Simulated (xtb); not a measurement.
# [OsO4]− (SMILES [O]=[Os-](=[O])(=[O])=[O]) at GFN1-xTB

What is the vertical doublet–quartet gap of [OsO4]− at GFN1-xTB? 

The results are computed with xtb 6.7.1.

1 further run of the same task is left out (set aside as unsound or not needed).

**1. Starting point**

[OsO4]− has 5 atoms, charge -1, and is taken as a doublet. SMILES: `[O]=[Os-](=[O])(=[O])=[O]`. Geometry: a GFN2-xTB relaxation, a rough one for these elements and not checked as a minimum.

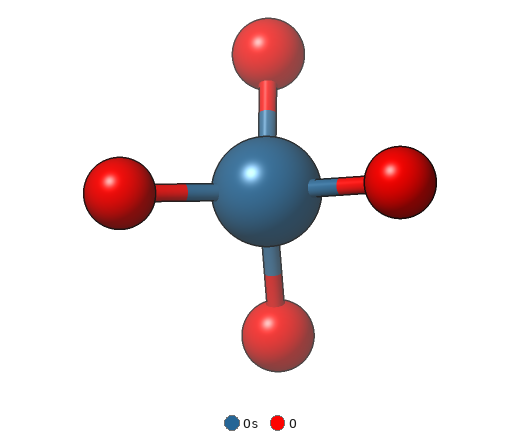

The structure, seen from a chosen angle (osmium blue, oxygen red).

**2. Energy and gradient at GFN1-xTB**

File .CHRG:

```
-1
```

File .UHF:

```
1
```

File in.coord:

```
$coord angs
     0.0008700    -0.0016300    -0.0010800  Os
     0.1240100    -0.2118100     1.6728600  O
     1.6149300     0.2054900    -0.4588400  O
    -0.7593800     1.3082900    -0.7558300  O
    -0.9804300    -1.3003400    -0.4571200  O
$end
```

On the command line:

```console
xtb in.coord --grad --gfn1 > out.txt
```

Standard output:

```text
* xtb version 6.7.1
[...]
[WARNING] Please study the warnings concerning your input carefully
-1- prog_main_parseArguments: The use of '--gfn1' is discouraged, please use '--gfn 1' next time
########################################################################
[...]
          :  # basis functions                  26          :
[...]
          :  # electrons                        33          :
[...]
          :  Hamiltonian                  GFN1-xTB          :
[...]
          :  net charge                         -1          :
          :  unpaired electrons                  1          :
[...]
   *** convergence criteria satisfied after 9 iterations ***
[...]
         ::                     SUMMARY                     ::
         :::::::::::::::::::::::::::::::::::::::::::::::::::::
         :: total energy             -22.316560005346 Eh    ::
         :: gradient norm              0.028672784729 Eh/a0 ::
         :: HOMO-LUMO gap              1.002003428797 eV    ::
         ::.................................................::
         :: SCC energy               -22.410066729248 Eh    ::
         :: -> electrostatic           0.405448552186 Eh    ::
         :: repulsion energy           0.094938110341 Eh    ::
         :: dispersion energy         -0.001431386439 Eh    ::
         :: halogen bond corr.         0.000000000000 Eh    ::
         :: add. restraining           0.000000000000 Eh    ::
         :: total charge              -1.000000000000 e     ::
         :::::::::::::::::::::::::::::::::::::::::::::::::::::
[...]
        17        1.0000           -0.1581056              -4.3023 (HOMO)
        18                         -0.1212827              -3.3003 (LUMO)
[...]
     #   Z sym  total        # sym  WBO       # sym  WBO       # sym  WBO
 ---------------------------------------------------------------------------
     1  76 Os   6.842 --     3 O    1.711     5 O    1.711     2 O    1.710
                             4 O    1.710
     2   8 O    2.089 --     1 Os   1.710     3 O    0.127     5 O    0.127
                             4 O    0.123
     3   8 O    2.089 --     1 Os   1.711     2 O    0.127     4 O    0.127
                             5 O    0.124
     4   8 O    2.088 --     1 Os   1.710     3 O    0.127     5 O    0.127
                             2 O    0.123
     5   8 O    2.089 --     1 Os   1.711     2 O    0.127     4 O    0.127
                             3 O    0.124
 ---------------------------------------------------------------------------
[...]
          | TOTAL ENERGY              -22.316560005346 Eh   |
          | GRADIENT NORM               0.028672784729 Eh/α |
          | HOMO-LUMO GAP               1.002003428797 eV   |
           -------------------------------------------------
[...]
```

Standard error:

```text
normal termination of xtb
```

Wall time 0.025 s (1 thread of Intel Xeon Platinum 8488C (Sapphire Rapids), shared host).

**3. The quartet at the same level**

.CHRG is that of step 2.

File .UHF:

```
3
```

File mol.xyz:

```xyz
5

Os     0.000870    -0.001630    -0.001080
O      0.124010    -0.211810     1.672860
O      1.614930     0.205490    -0.458840
O     -0.759380     1.308290    -0.755830
O     -0.980430    -1.300340    -0.457120
```

On the command line:

```console
xtb mol.xyz --gfn 1 --grad --json > xtb.out 2> xtb.err
```

Standard output:

```text
* xtb version 6.7.1
[...]
          :  # basis functions                  26          :
[...]
          :  # electrons                        33          :
[...]
          :  Hamiltonian                  GFN1-xTB          :
[...]
          :  net charge                         -1          :
          :  unpaired electrons                  3          :
[...]
   *** convergence criteria satisfied after 15 iterations ***
[...]
         ::                     SUMMARY                     ::
         :::::::::::::::::::::::::::::::::::::::::::::::::::::
         :: total energy             -22.134978428073 Eh    ::
         :: gradient norm              0.117554212838 Eh/a0 ::
         :: HOMO-LUMO gap              1.293872369744 eV    ::
         ::.................................................::
         :: SCC energy               -22.228485151975 Eh    ::
         :: -> electrostatic           0.349407916566 Eh    ::
         :: repulsion energy           0.094938110341 Eh    ::
         :: dispersion energy         -0.001431386439 Eh    ::
         :: halogen bond corr.         0.000000000000 Eh    ::
         :: add. restraining           0.000000000000 Eh    ::
         :: total charge              -0.999999999966 e     ::
         :::::::::::::::::::::::::::::::::::::::::::::::::::::
[...]
        18        1.0000           -0.1187336              -3.2309 (HOMO)
        19                         -0.0711847              -1.9370 (LUMO)
[...]
     #   Z sym  total        # sym  WBO       # sym  WBO       # sym  WBO
 ---------------------------------------------------------------------------
     1  76 Os   6.139 --     5 O    1.536     3 O    1.536     2 O    1.535
                             4 O    1.533
     2   8 O    1.863 --     1 Os   1.535     4 O    0.153
     3   8 O    1.864 --     1 Os   1.536     5 O    0.153
     4   8 O    1.862 --     1 Os   1.533     2 O    0.153
     5   8 O    1.864 --     1 Os   1.536     3 O    0.153
 ---------------------------------------------------------------------------
[...]
          | TOTAL ENERGY              -22.134978428073 Eh   |
          | GRADIENT NORM               0.117554212838 Eh/α |
          | HOMO-LUMO GAP               1.293872369744 eV   |
           -------------------------------------------------
[...]
```

Standard error:

```text
normal termination of xtb
```

It took 0.025 s on 1 thread of Intel Xeon Platinum 8488C (Sapphire Rapids), shared host.

**4. Results**

At GFN1-xTB:

| quantity | value |
| --- | --- |
| doublet: total energy | -22.31656 Eh |
| doublet: HOMO energy (partly filled) | -4.30 eV |
| doublet: LUMO energy | -3.30 eV |
| doublet: dispersion energy | -3.76 kJ/mol |
| doublet: largest force on an atom | 0.767 eV/Å |
| quartet: total energy | -22.13498 Eh |
| quartet: HOMO energy (partly filled) | -3.23 eV |
| quartet: LUMO energy | -1.94 eV |
| quartet: dispersion energy | -3.76 kJ/mol |
| quartet: largest force on an atom | 3.051 eV/Å |
| vertical energy of the quartet above the doublet | 4.941 eV |

In words: The method runs without spin polarisation, so open shells lack the exchange term that lowers high spin: such gaps come out too high and can have the wrong sign. The largest force (doublet) is 0.77 eV/Å: the shape isn't a stationary point for this species at this level. At this shape the quartet lies 4.94 eV (114 kcal/mol) above the doublet. For an anion a state so high probably lies above electron detachment. Mulliken charges (doublet) run from -0.70 on O4 to +1.81 on Os1. Mulliken charges (quartet) run from -0.64 on O5 to +1.55 on Os1.
